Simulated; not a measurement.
# W2N(OH)2 MXene monolayer in a perpendicular field

Aim: how the W2N(OH)2 MXene monolayer screens a field along its normal, and what the field does to its bands. A positive field points along +c.

Program: an electronic-structure code. Level of theory: plane-wave DFT, PBE-D3(BJ), built-in PAW. Results are calculated unless marked as measured.

**1. The structure**

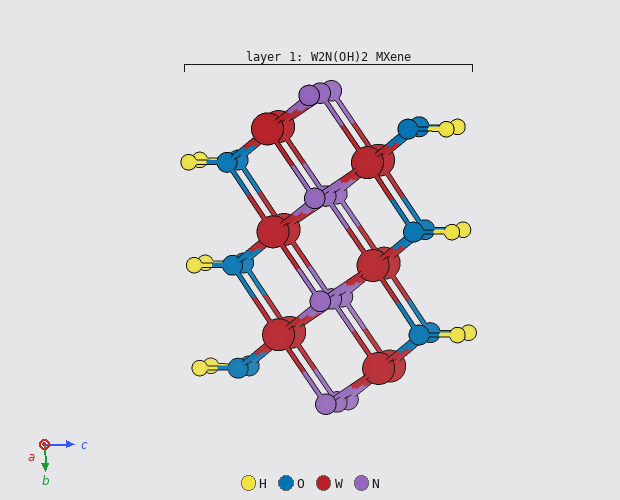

Start, viewed from the side, with the c axis across the page; hydrogen yellow, oxygen blue, tungsten red, nitrogen purple. 2×3×1 cells are drawn. Some periodic images of atoms are drawn too.

The cell holds 7 atoms: 2 H, 2 O, 2 W and 1 N. Its edges and angles: a = 3.054 Å, b = 3.054 Å, c = 44.417 Å, α = 90.0°, β = 90.0°, γ = 120.0°. Vacuum lies along c.

**2. Relaxing the slab**

The starting cell is a guess, so the in-plane lattice and the atoms are relaxed first, with the slab cut off from its images along the normal.

Contents of input.yaml:

```yaml
crystal:
  lattice:
    - [3.053908, 0.0, 0.0]
    - [-1.526954, 2.6447619088, 0.0]
    - [0.0, 0.0, 44.4170130495]
  atoms:
    - { symbol: H, position: [0.3333333333, 0.6666666667, 0.4243869343] }
    - { symbol: O, position: [0.3333333333, 0.6666666667, 0.4464505522] }
    - { symbol: W, position: [0.6666666667, 0.3333333333, 0.4728709643], spin: 1.0 }
    - { symbol: "N", position: [0.0, 0.0, 0.5] }
    - { symbol: W, position: [0.3333333333, 0.6666666667, 0.5271290357], spin: 1.0 }
    - { symbol: O, position: [0.6666666667, 0.3333333333, 0.5535494478] }
    - { symbol: H, position: [0.6666666667, 0.3333333333, 0.5756130657] }
  periodic: [true, true, false]
magnetization:
  spin_polarized: true
kpoints:
  mp_grid: { grid: [12, 12, 1] }
hamiltonian:
  xc: pbe
  dispersion: d3bj
scf:
  occupations: { method: fermi_dirac, width: 0.05 }
  convergence: { dr2_threshold: 1.0e-09 }
relax:
  f_tol: 0.004
  max_steps: 90
  cell: {}
output:
  write_potential: true
  write_density: true
  volumetric_format: npy
```

On the command line:

```sh
$ dft run input.yaml --threads 2 --pin off --max-ram 3072MiB --backend cpu --events-out ev --progress --plain --runs-dir out
```

Numbers of over 12 decimals in the logs are rounded to 6 here.

Log:

```text
Warning: relax.cell: scf.convergence.dr2_threshold = 1e-9 eV is looser than the 2.50484396231e-10 eV advised for a relaxation that steers and ends on the stress (1e-10 eV for each atom of the cell: 7, times the square of relax.cell.stress_2d_tol = 0.05 N/m over 16.7 Å (the atoms' height at the walk's start and 5 Å past either face), 2.991e-2 GPa, over a crystal's default 0.05). What an SCF threshold leaves in a stress goes as its square root, and in the free energy as the threshold itself, and one threshold admits the most on a small cell: [figures from the program's tests cut] Set scf.convergence.dr2_threshold to 2.50484396231e-10 eV or tighter. [rest of the remark cut]
Engine: dft, x86_64-unknown-linux-gnu
Pseudopotentials: kind: paw
Pseudopotential: H, paw, valence charge 1, recommended cutoff 420 eV (normal), H.paw
Pseudopotential: O, paw, valence charge 6, recommended cutoff 420 eV (normal), O.paw
Pseudopotential: W, paw, valence charge 14, recommended cutoff 420 eV (normal), W.paw
Pseudopotential: N, paw, valence charge 5, recommended cutoff 420 eV (normal), N.paw
Functional definition: PBE
  parameter kappa = 0.804
  parameter beta = 0.066725
  exchange = pbe_x(kappa = kappa, mu = beta*pi^2/3)
  correlation = pbe_c(beta = beta)
Crystal: 7 atoms, lattice volume = 358.750 Å³
Basis set: ecut = 420 eV, 6977 PW (Γ), exchange–correlation on 48×48×600 points (8 copies of the dense FFT grid, shifted against one another)
Bands: 32, of which v1, the nominal top of the filled ones, is band 24 counted from 1 (23 counted from 0)
Symmetry: 12 space group operations
Space group: P-3m1 (ITA 164), of the structure as read, at distance tolerance 7.1e-5 Å
Magnetic group: BNS 164.85 (UNI 1315), of the structure as read, at distance tolerance 7.1e-5 Å
k-points: 19 of 144
Non-local potential: H, projectors of the file, l = 0: 2, l = 1: 1
Non-local potential: O, projectors of the file, l = 0: 2, l = 1: 2, l = 2: 1
Non-local potential: W, projectors of the file, l = 0: 3, l = 1: 2, l = 2: 2, l = 3: 1
Non-local potential: N, projectors of the file, l = 0: 2, l = 1: 2, l = 2: 1
PAW form: soft (Blöchl's): semilocal exchange-correlation on the pseudo side does not see the compensation charge
PAW one-centre angular grid: H, 110 points (default); XC on 64 Gauss nodes
PAW one-centre angular grid: O, 110 points (default); XC on 64 Gauss nodes
PAW one-centre angular grid: W, 590 points (default); XC on 64 Gauss nodes
PAW one-centre angular grid: N, 110 points (default); XC on 64 Gauss nodes
Initial density: superposition of atomic densities (neutral atoms: chi_scale 0, normalization atom)
Starting moments: Σ|m| = 2 μB on 2 of 7 sites
Initial wavefunctions: pseudopotential atomic-orbital guess
Functional: x = pbe(κ = 0.804, μ = 0.219515), c = pbe(β = 0.066725)
SCF iter   1: F=—  HF=-22322.076749 eV  |F-HF|=—  |Δ(HF+E_count)|=         —  Δρ=3.27e-2 (↑3.27e-2 ↓3.05e-2)  dr2=2.03e1  dr2_m=6.07e-2  M=1.287 μB ∫|m|=1.289 μB  β_m=0.30  ethr=3.10e-3  ⟨swp⟩=17.4  Hψ=9913  notcnv=0  defer=2
Mixer restart at iter 1: flushing history
preconditioner: auto → LDOS  [metal: Δε(μ)=0.039 eV  Ē_g=11.395 eV  σ=0.050 eV  W_gap=0.19  n_scr=26 (ndim 8)  ℏωp=10.2 eV  f_vac=0.791  D(μ)=3.45/eV (n_scr^D=18)]
spin=Collinear: LDOS preconditioning applied to the charge; magnetization (m = ρ↑ − ρ↓) channel mixes plain (no charge-response kernel on spin).
SCF iter   2: F=—  HF=-22319.558536 eV  |F-HF|=—  |Δ(HF+E_count)|=    2.52e0  Δρ=2.17e-2 (↑2.17e-2 ↓2.00e-2)  dr2=9.67e0  dr2_m=3.61e-2  M=1.228 μB ∫|m|=1.231 μB  β_m=0.56  ethr=3.10e-3  ⟨swp⟩=3.9  Hψ=2802  notcnv=0  defer=51
SCF iter   3: F=—  HF=-22317.795336 eV  |F-HF|=—  |Δ(HF+E_count)|=    1.76e0  Δρ=5.50e-3 (↑5.50e-3 ↓3.57e-3)  dr2=1.26e0  dr2_m=1.21e-2  M=0.877 μB ∫|m|=0.888 μB  β_m=0.59  ethr=3.10e-3  ⟨swp⟩=6.8  Hψ=3983  notcnv=0  defer=52
SCF iter   4: F=—  HF=-22317.782756 eV  |F-HF|=—  |Δ(HF+E_count)|=   1.26e-2  Δρ=3.62e-3 (↑3.62e-3 ↓2.33e-3)  dr2=2.69e-1  dr2_m=8.89e-3  M=0.797 μB ∫|m|=0.805 μB  β_m=0.80  ethr=2.67e-3  ⟨swp⟩=3.6  Hψ=1856  notcnv=0  defer=49
SCF iter   5: F=—  HF=-22317.862513 eV  |F-HF|=—  |Δ(HF+E_count)|=         —  Δρ=2.84e-3 (↑2.62e-3 ↓2.84e-3)  dr2=1.48e-2  dr2_m=2.37e-2  M=0.249 μB ∫|m|=0.261 μB  β_m=0.80  ethr=5.73e-4  ⟨swp⟩=5.9  Hψ=3327  notcnv=0  defer=48
SCF iter   6: F=—  HF=-22317.860087 eV  |F-HF|=—  |Δ(HF+E_count)|=   2.43e-3  Δρ=1.20e-3 (↑1.12e-3 ↓1.20e-3)  dr2=3.92e-3  dr2_m=4.29e-3  M=0.132 μB ∫|m|=0.138 μB  β_m=0.90  ethr=3.14e-5  ⟨swp⟩=3.9  Hψ=3052  notcnv=0  defer=49
SCF iter   7: F=—  HF=-22317.860719 eV  |F-HF|=—  |Δ(HF+E_count)|=   6.32e-4  Δρ=1.59e-4 (↑1.59e-4 ↓1.34e-4)  dr2=3.12e-4  dr2_m=3.04e-5  M=0.029 μB ∫|m|=0.030 μB  β_m=0.88  ethr=8.34e-6  ⟨swp⟩=3.6  Hψ=2858  notcnv=0  defer=47
SCF iter   8: F=—  HF=-22317.860822 eV  |F-HF|=—  |Δ(HF+E_count)|=   1.03e-4  Δρ=5.71e-5 (↑5.71e-5 ↓5.27e-5)  dr2=1.20e-4  dr2_m=3.92e-6  M=0.015 μB ∫|m|=0.015 μB  β_m=0.90  ethr=6.64e-7  ⟨swp⟩=3.6  Hψ=3014  notcnv=0  defer=47
SCF iter   9: F=—  HF=-22317.860878 eV  |F-HF|=—  |Δ(HF+E_count)|=   5.64e-5  Δρ=2.39e-5 (↑2.39e-5 ↓1.84e-5)  dr2=1.50e-5  dr2_m=8.36e-7  M=0.005 μB ∫|m|=0.005 μB  β_m=0.95  ethr=2.56e-7  ⟨swp⟩=3.7  Hψ=2599  notcnv=0  defer=47
SCF iter  10: F=—  HF=-22317.860927 eV  |F-HF|=—  |Δ(HF+E_count)|=   4.91e-5  Δρ=1.36e-5 (↑1.36e-5 ↓8.18e-6)  dr2=5.77e-6  dr2_m=2.11e-7  M=0.001 μB ∫|m|=0.001 μB  β_m=0.97  ethr=3.19e-8  ⟨swp⟩=3.7  Hψ=2526  notcnv=0  defer=47
SCF iter  11: F=—  HF=-22317.860928 eV  |F-HF|=—  |Δ(HF+E_count)|=   5.45e-7  Δρ=2.70e-6 (↑2.70e-6 ↓1.77e-6)  dr2=2.09e-7  dr2_m=6.33e-9  M=0.000 μB ∫|m|=0.000 μB  β_m=0.92  ethr=1.23e-8  ⟨swp⟩=2.9  Hψ=2018  notcnv=0  defer=47
SCF iter  12: F=—  HF=-22317.860928 eV  |F-HF|=—  |Δ(HF+E_count)|=   9.35e-8  Δρ=7.64e-7 (↑7.64e-7 ↓6.94e-7)  dr2=2.16e-8  dr2_m=1.02e-9  M=0.000 μB ∫|m|=0.000 μB  β_m=0.91  ethr=4.44e-10  ⟨swp⟩=3.8  Hψ=2797  notcnv=0  defer=47
SCF iter  13: F=—  HF=-22317.860928 eV  |F-HF|=—  |Δ(HF+E_count)|=   2.42e-8  Δρ=2.22e-7 (↑2.08e-7 ↓2.22e-7)  dr2=3.46e-10  dr2_m=1.05e-10  M=0.000 μB ∫|m|=0.000 μB  β_m=0.95  ethr=4.59e-11  ⟨swp⟩=3.6  Hψ=2507  notcnv=0  defer=47
SCF iter  14: F=-22317.860928 eV  HF=-22317.860928 eV  |F-HF|=1.09e-10  |Δ(HF+E_count)|=   5.18e-9  Δρ=6.59e-8 (↑6.23e-8 ↓6.59e-8)  dr2=8.28e-11  dr2_m=8.72e-12  M=0.000 μB ∫|m|=0.000 μB  ethr=1.00e-12  ⟨swp⟩=9.3  Hψ=9871  notcnv=0
[...]
relax step   9: F+E_penalty+E_count = -22319.92017681 eV  Δ(F+E_penalty+E_count) = +4.203e-6 eV  max|allowed force component| = 2.598e-4 eV/Å  Δτ_max = 0.0005 Å  P = +0.002 N/m  Ω = 301.347 Å³  energy of the carried Pulay correction = +4.887e-2 eV  fix = [c, alpha, beta]  reactions: c +0.000 N/m  (5 SCF iters, accepted)
relax step  10: F+E_penalty+E_count = -22319.89985764 eV  Δ(F+E_penalty+E_count) = +2.032e-2 eV  max|allowed force component| = 6.236e-3 eV/Å  Δτ_max = 0.0000 Å  P = -0.566 N/m  Ω = 301.347 Å³  fix = [c, alpha, beta]  reactions: c -0.000 N/m  stress off target by 5.66e-1 N/m on what of the cell is left free  SCF on the basis re-selected at this cell (its energy is not comparable with the rows above)  (7 SCF iters)
relax step  11: F+E_penalty+E_count = -22319.90074025 eV  Δ(F+E_penalty+E_count) = -8.826e-4 eV  max|allowed force component| = 2.891e-3 eV/Å  Δτ_max = 0.0019 Å  P = +0.005 N/m  Ω = 300.679 Å³  energy of the carried Pulay correction = +6.161e-4 eV  fix = [c, alpha, beta]  reactions: c +0.000 N/m  (8 SCF iters, accepted)
iter 1 solved again at ethr=2.03e-7 eV; its pass at ethr=3.10e-3 eV (dr2=9.54e-5 eV) is discarded
SCF iter   1: F=—  HF=-22319.900112 eV  |F-HF|=—  |Δ(HF+E_count)|=         —  Δρ=4.98e-6 (↑4.98e-6 ↓4.97e-6)  dr2=4.70e-8  dr2_m=1.48e-12  M=0.000 μB ∫|m|=0.000 μB  β_m=0.65  ethr=2.03e-7  ⟨swp⟩=7.8  Hψ=16332  notcnv=0
eigensolver tolerance schedule: the retry pair's looser diagonalisation over-reported the residual by 2027.30 of it (diagonalisation noise at 0.15 of the residual, at the tolerance the schedule requests for it); recorded, not acted on — ethr = c·dr2/N_el stays at c = 1.0e-1
preconditioner: auto → LDOS  [metal: Δε(μ)=0.059 eV  Ē_g=11.611 eV  σ=0.050 eV  W_gap=0.29  n_scr=24 (ndim 8)  ℏωp=11.9 eV  f_vac=0.764  D(μ)=3.19/eV (n_scr^D=18)]
spin=Collinear: LDOS preconditioning applied to the charge; magnetization (m = ρ↑ − ρ↓) channel mixes plain (no charge-response kernel on spin).
SCF iter   2: F=—  HF=-22319.900082 eV  |F-HF|=—  |Δ(HF+E_count)|=   3.02e-5  Δρ=1.75e-6 (↑1.75e-6 ↓1.75e-6)  dr2=1.15e-8  dr2_m=5.27e-13  M=0.000 μB ∫|m|=0.000 μB  β_m=0.55  ethr=1.00e-10  ⟨swp⟩=6.3  Hψ=4696  notcnv=0
SCF iter   3: F=—  HF=-22319.900082 eV  |F-HF|=—  |Δ(HF+E_count)|=   1.40e-8  Δρ=7.65e-7 (↑7.65e-7 ↓7.65e-7)  dr2=1.18e-9  dr2_m=2.28e-13  M=0.000 μB ∫|m|=0.000 μB  β_m=0.72  ethr=2.45e-11  ⟨swp⟩=2.9  Hψ=2198  notcnv=0
SCF iter   4: F=-22319.900082 eV  HF=-22319.900082 eV  |F-HF|=2.18e-11  |Δ(HF+E_count)|=   3.73e-9  Δρ=7.12e-8 (↑6.84e-8 ↓7.12e-8)  dr2=8.91e-11  dr2_m=6.41e-14  M=0.000 μB ∫|m|=0.000 μB  ethr=2.13e-12  ⟨swp⟩=16.3  Hψ=11589  notcnv=0
the starting moments were not kept: the SCF closed with an absolute magnetisation of 2.1e-6 μB, where they sum to 2 μB in size (2 sites). That is at most 0.1 of that sum. Measured as dr2_m measures the in/out step, that magnetisation stands 2.6e-13 eV from none, at or under the dr2_threshold of 1.0e-9 eV: it is no larger than a step whose dr2_m would equal this threshold.
SCF 12 converged in 4 iterations: F = -22319.900082 eV  dr2 = 8.91e-11
relax step  12: F+E_penalty+E_count = -22319.90008170 eV  Δ(F+E_penalty+E_count) = +6.585e-4 eV  max|allowed force component| = 2.855e-3 eV/Å  Δτ_max = 0.0000 Å  P = -0.008 N/m  Ω = 300.679 Å³  fix = [c, alpha, beta]  reactions: c -0.000 N/m  stress off target by 7.65e-3 N/m on what of the cell is left free  SCF on the basis re-selected at this cell (its energy is not comparable with the rows above)  (4 SCF iters)
basis re-selected at this cell: Δ(F+E_penalty+E_count) = +6.585e-4 eV, ΔP = -0.013 N/m vs the last step (what re-selecting the basis moved, of the pressure what is left beyond the Pulay correction that the steps carried, after the strain that the cell walked since its last selection, with what the two solves' SCF thresholds leave and, on support functions, any second-order correction that the steps lacked; it is no m [...]
WARN: The output density's exchange-correlation potential varies sharply where the density is thin. Do not read a vacuum level from v_tot or v_xc, or from such a field of the output density. On a cell that repeats whose density bears no net charge and no dipole along the vacuum's axis use v_es (v_loc + v_h of the components); under efield.dipole_correction with no amplitude use v_es + v_field, which holds any externa [...]
SCF converged after 4 iterations
Magnetization: 0.0000 μB (23.5000 up, 23.5000 down)
Absolute magnetization: 0.0000 μB (∫|ρ↑−ρ↓|, with the PAW one-centre terms)
Spin contamination: 0.0000 ħ² per cell (⟨S²⟩ above its minimum at these occupations)
Per-site moments (μB) at R_I (Å): [(1.9066214878736125e-8, 0.406076), (4.522854954087371e-8, 0.406076), (3.1245197369552004e-8, 0.898290), (-1.995476433629158e-9, 0.905916), (3.124519738584709e-8, 0.898290), (4.522854955922295e-8, 0.406076), (1.9066214858196228e-8, 0.406076)]
Free energy (F): -22319.900082 eV
Harris-Foulkes:  -22319.900082 eV  (|F-HF|=2.18e-11)
Internal energy: -22319.876246 eV  (E = F + TS)
E sigma→0 (E₀):  -22319.888164 eV
Entropy (-TS):   -0.023835 eV (-3.405 meV/atom)
Fermi energy:    -2.737193 eV
--- Per-component energies (eV) ---
  E_band       = -1182.741951
  E_kinetic    = 1417.330210
  E_local      = -258749.131410  (includes V_loc(G=0)·N_el)
  E_nonlocal   = 147.577456
  E_hartree    = 128555.073284
  E_xc         = -758.767713
  E_vxc        = -764.800186  (∫ρ·V_xc dr)
  E_paw        = -17571.085453  (= ΣΔE_a)
  E_vpaw       = -343.870882  (= ΣTr[D̂ρ^β])
  E_aug_tail   = 0.002558  (compensation charges beyond the density's cutoff)
  E_ewald      = 124640.596144
  E_disp       = -1.471322  (pairwise vdW)
  E_smearing   = -0.023835  (= −TS)
  E_closure    = 0.000000  (closes the sum)
  Σ components = -22319.900082   (vs F -22319.900082, Δ=0.00e0)
--- Forces (eV/Å), atoms counted from 1 ---
  atom   1  H     -0.00000000    -0.00000000    -0.00001172
  atom   2  O     -0.00000000    -0.00000000    -0.00138983
  atom   3  W     -0.00000000    -0.00000000     0.00285469
  atom   4  N      0.00000000     0.00000000     0.00000000
  atom   5  W      0.00000000     0.00000000    -0.00285469
  atom   6  O      0.00000000     0.00000000     0.00138983
  atom   7  H      0.00000000     0.00000000     0.00001172
  max |Σ_I F_I| component: 1.88e-17 eV/Å
--- 2D stress c σ (N/m, compression-positive) ---
       -0.007654       0.000000      -0.000000
        0.000000      -0.007654      -0.000000
       -0.000000      -0.000000      -0.000000
  P = ½ c Tr σ = -0.0077 N/m
--- Band table (eV; the first three rows and the last of 38) ---
  k-point 0 ↑: bands = [... 20 lower, -6.3975, -4.6597, -4.0688, -4.0688, -2.9970, -2.9586, -2.9168, -2.9168, ... 4 higher]
  k-point 1 ↑: bands = [... 20 lower, -6.5355, -4.7774, -4.1499, -3.8750, -3.1609, -2.8549, -2.7723, -2.7684, ... 4 higher]
  k-point 2 ↑: bands = [... 20 lower, -6.8047, -5.2552, -4.0821, -3.5767, -3.2837, -2.4655, -2.3247, -2.2857, ... 4 higher]
  k-point 18 ↓: bands = [... 20 lower, -3.9677, -3.4603, -3.4603, -3.0875, -1.3007, -1.3007, 0.0356, 0.0356, ... 4 higher]
  the weakly bound empty levels are not read free of the cell's end (no_gap_told)
--- Relaxed structure (10 steps of the walk, 10 accepted, 2 SCFs on fresh bases) ---
  F+E_penalty+E_count = -22319.90008170 eV   max|allowed force component| = 2.855e-3 eV/Å   (the final SCF, on the basis selected at the relaxed cell)
  cell:  # Å, volume = 300.6793 Å³
    - [2.795836, 0, 0]
    - [-1.397918, 2.421265, 0]
    - [0, 0, 44.4170130495]
  atoms:
    - { symbol: H, position: [0.333333, 0.666667, 0.411401] }
    - { symbol: O, position: [0.333333, 0.666667, 0.433564] }
    - { symbol: W, position: [0.666667, 0.333333, 0.466474] }
    - { symbol: N, position: [0, 0, 0.5] }
    - { symbol: W, position: [0.333333, 0.666667, 0.533526] }
    - { symbol: O, position: [0.666667, 0.333333, 0.566436] }
    - { symbol: H, position: [0.666667, 0.333333, 0.588599] }
```

Wall time 2 min (2 threads of Intel Xeon 6975P-C (Granite Rapids), shared host); peak memory 0.92 GiB.

The steps of the relaxation:

```csv
step,energy less that of the first step (eV),largest force component (eV/Å),volume (Å³)
1,0.0000,1.6740,358.75
2,-0.7660,0.8375,349.51
3,-1.4211,1.1309,333.13
4,-1.9752,0.9023,309.67
5,-2.0367,0.5033,300.08
6,-2.0503,0.5799,300.91
7,-2.0593,0.0269,301.30
8,-2.0593,0.0127,301.34
9,-2.0592,0.0003,301.35
10*,-2.0389,0.0062,301.35
11,-2.0398,0.0029,300.68
12*,-2.0392,0.0029,300.68
```

Relaxation steps marked * repeat the geometry before them on a plane-wave basis chosen anew for their cell, so energy and pressure can jump there.

The run keeps the 12 symmetry operations that it works with, so distortions that break them were not tested.

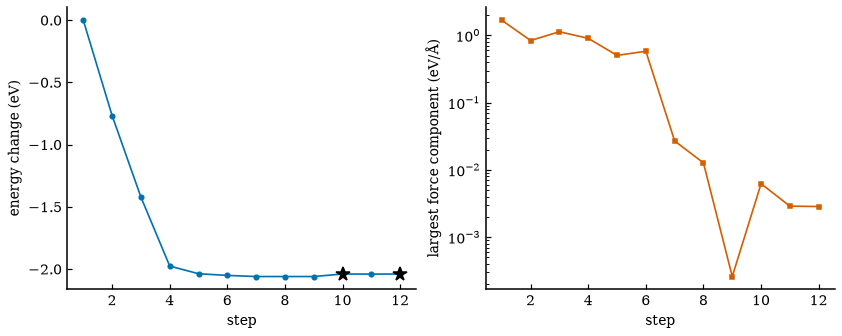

Energy and largest force along the relaxation. Stars mark steps on a basis chosen anew.

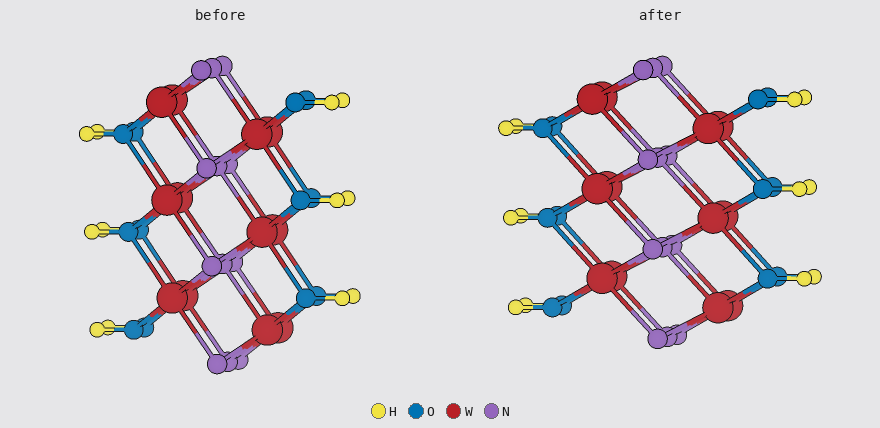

Before and after, at one scale.

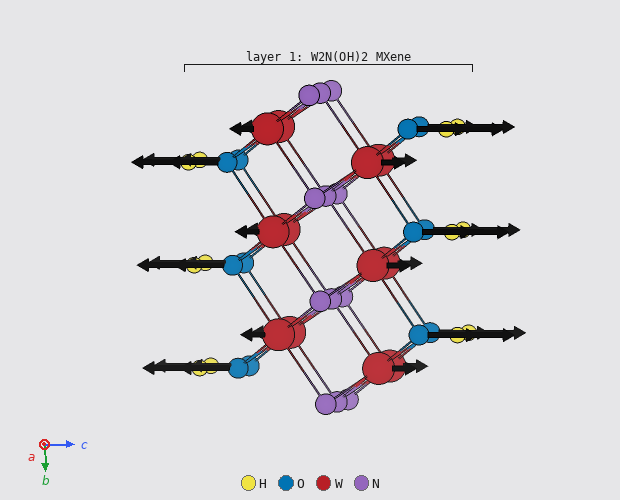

Displacements in the relaxation, exaggerated, measured against the changing cell; the longest in the cell stands for 0.58 Å. 2×3×1 cells are drawn. Some periodic images of atoms are drawn too.

```csv
cell as run,before,after,change
a (Å),3.054,2.796,-8.5 %
b (Å),3.054,2.796,-8.5 %
```

The atoms that moved most (Å, along periodic axes as changes of fractional coordinates times the final cell, across vacuum about the mean position):

```csv
atom,dx,dy,dz,length
H1,0.000,0.000,-0.577,0.577
H7,0.000,0.000,0.577,0.577
O2,0.000,0.000,-0.572,0.572
O6,0.000,0.000,0.572,0.572
W3,0.000,0.000,-0.284,0.284
W5,0.000,0.000,0.284,0.284
```

This step gave:

| Quantity | Value |
| --- | --- |
| energy at zero smearing | -22319.8882 eV |

The lattice constant a goes from 3.054 to 2.796 Å.

[end of part 1 of 2]

[Logs are printed without paths, hosts, clocks, repeated set-up lines and the standing remarks that a program may print on its own settings, such as how far it seeks lower states.]

[Hosts, paths, dates, database ids (printed as entryN), source tags and the programs' standing remarks are cut or masked in the printed files.]

[Maps of the electrostatic potential energy from the program leave out the sawtooth potential of an applied field or a dipole correction, so their vacuum need not be flat; planar profiles and work functions include it.]
